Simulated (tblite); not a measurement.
## Frequency calculation of CH13O2PSi4

- system: CH13O2PSi4
- method: GFN2-xTB harmonic vibrations, gas phase (tblite 0.8.0)

It belongs to a series of runs on one base structure; here: H on Si replaced by OSiH3.

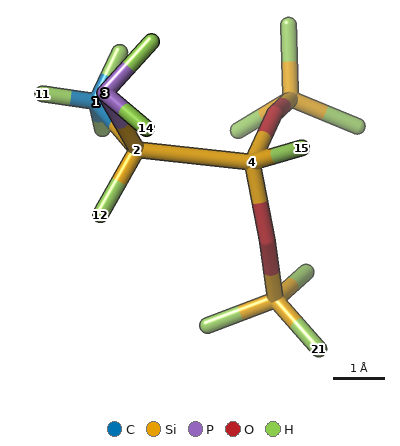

Figure 1. The structure (stick view, seen at a tilt; atoms are numbered from 1 in the order of the input). Bond lengths as drawn: C–H 1.09 Å, C–Si 1.91 Å, H–P 1.38 to 1.39 Å, H–Si 1.46 to 1.48 Å, O–Si 1.62 Å, P–Si 2.26 Å and Si–Si 2.31 Å.

### The input
```
{"job": {"kind": "ir", "xc": "GFN2-xTB", "basis": "xTB"}, "charge": 0, "multiplicity": 1}
C     -1.911419     0.576633    -1.507397
Si    -1.601595    -0.812212    -0.227256
P     -3.582008    -1.073497     0.829798
Si     0.213248    -0.352016     1.129706
O      0.626781     1.197946     0.881373
Si     1.481510     2.367518     0.157292
O      1.440561    -1.313974     0.684194
Si     2.742652    -1.621728    -0.229056
H     -1.066016     0.690551    -2.179818
H     -2.060594     1.531286    -1.008214
H     -2.794527     0.376276    -2.108516
H     -1.463961    -2.073817    -0.994491
H     -3.431659     0.027981     1.656854
H     -3.093248    -1.930858     1.801304
H      0.185990    -0.483324     2.585167
H      1.538263     2.084925    -1.278492
H      0.713648     3.574741     0.452664
H      2.821224     2.393881     0.740811
H      2.248590    -2.179548    -1.488766
H      3.480748    -0.379498    -0.460282
H      3.502892    -2.584325     0.562655
```

The first line tells a small driver script what to run in tblite; the rest is the geometry in Å.

Launch command:
```bash
OMP_NUM_THREADS=1 python <driver script> task.json out
```

### Output
```
mode    cm-1     km/mol
  1     -15.6      0.03
  2     -12.4      0.24
  3      29.5      0.52
  4      38.4      0.45
  5      61.8      0.43
  6      80.7      5.29
  7      84.2      3.00
  8      86.1      6.47
  9      97.7      0.31
 10     105.5      2.71
 11     109.9      2.22
 12     132.7      0.69
 13     178.4      4.34
 14     199.9     20.20
 15     291.0     23.43
 16     390.1      9.26
 17     478.8     21.74
 18     555.6      3.31
 19     574.8     78.51
 20     578.4    171.75
 21     586.3     70.51
 22     595.3     56.50
 23     603.9     84.67
 24     619.2     51.15
 25     626.3     43.21
 26     662.6     87.03
 27     677.4    280.00
 28     704.4    156.31
 29     717.9     42.77
 30     730.7     47.40
 31     759.6    180.26
 32     768.4    279.15
 33     782.4    372.16
 34     788.6     55.50
 35     807.6    229.24
 36     809.1    211.84
 37     810.8     95.39
 38     832.5    447.92
 39    1059.0    561.03
 40    1093.5    706.56
 41    1152.2     13.02
 42    1355.8      9.35
 43    1472.6      1.18
 44    1474.4      1.03
 45    2085.9    229.26
 46    2234.9    102.56
 47    2239.2    320.01
 48    2240.2    352.17
 49    2256.1    359.41
 50    2266.0    353.72
 51    2275.5    202.19
 52    2279.6    157.86
 53    2284.9    201.41
 54    2365.5    163.56
 55    3023.6     20.89
 56    3030.5     13.95
 57    3036.6     19.22
```

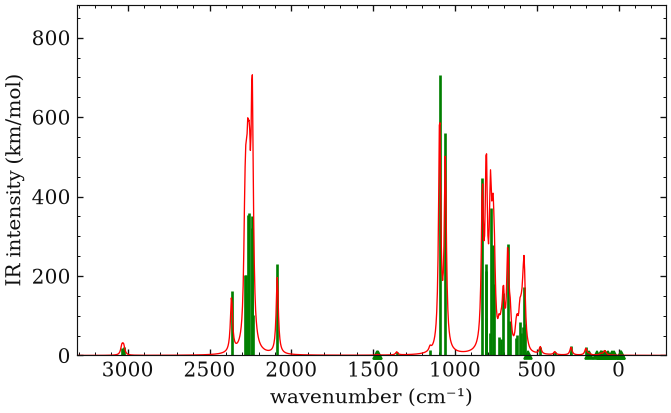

Figure 2. Harmonic infrared spectrum, unscaled: sticks (degenerate modes added up, dark ones marked on the axis) with a Lorentzian envelope of 16 cm⁻¹ full width, scaled to the tallest stick; imaginary modes are drawn at negative wavenumbers. 57 modes from 16i to 3037 cm⁻¹, 2 imaginary beyond 8i (16i, 12i cm⁻¹): not a minimum. The strongest line is at 1094 cm⁻¹ (707 km/mol).

### Key numbers

```csv
quantity,value
outcome,converged
total energy,−722.5433 eV
zero-point energy,80.3180 kcal/mol
hardware,"1 CPU thread, shared host"
wall time,5.7 s
peak memory,0.18 GiB
```

Hardware: one thread of Intel Xeon at 2.5 GHz. The machine was shared with other jobs.
